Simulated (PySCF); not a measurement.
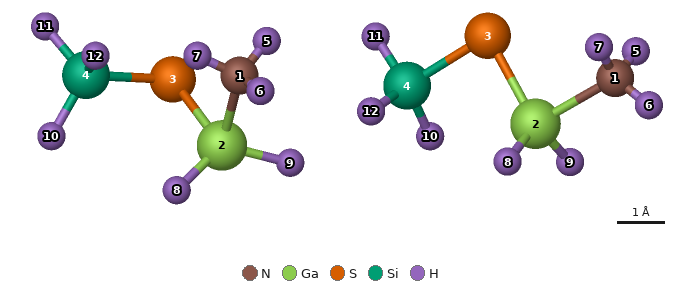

Two geometries of GaSiNH₈S, drawn at one scale. One is the start of a relaxation, the other its converged end. Style: ball-and-stick. Shown from a free direction.

Theory: PySCF 2.14.0, density-fitted response routines, PBE0-D3(BJ)/def2-SVP geometry optimisation, gas phase. 

Question: Which one is relaxed?

Answer: The left one is the relaxed one. The start comes from GFN2-xTB. Its atoms were then displaced at random by about 0.01 Å. H12 moves most after the best rigid fit: 1.95 Å. By element the largest moves are H 1.95 Å, S 1.82 Å, Ga 0.95 Å, N 0.76 Å, Si 0.61 Å. Some distances before and after: Ga2–S3 2.217 → 2.284 Å, Si4–H11 1.430 → 1.494 Å, S3–Si4 2.184 → 2.122 Å, Si4–H12 1.458 → 1.508 Å. Bond angles that change, for instance: H8–Ga2–H9 116.7° → 125.1°, S3–Si4–H11 101.7° → 109.2°, H11–Si4–H12 113.9° → 106.8°. Groups turn about Ga2–S3 by about 100°. The energy falls by 8.44 kcal/mol in 17 geometry steps. Cost: 120 s on 1 thread of Arm Neoverse V1, with other jobs on the host.
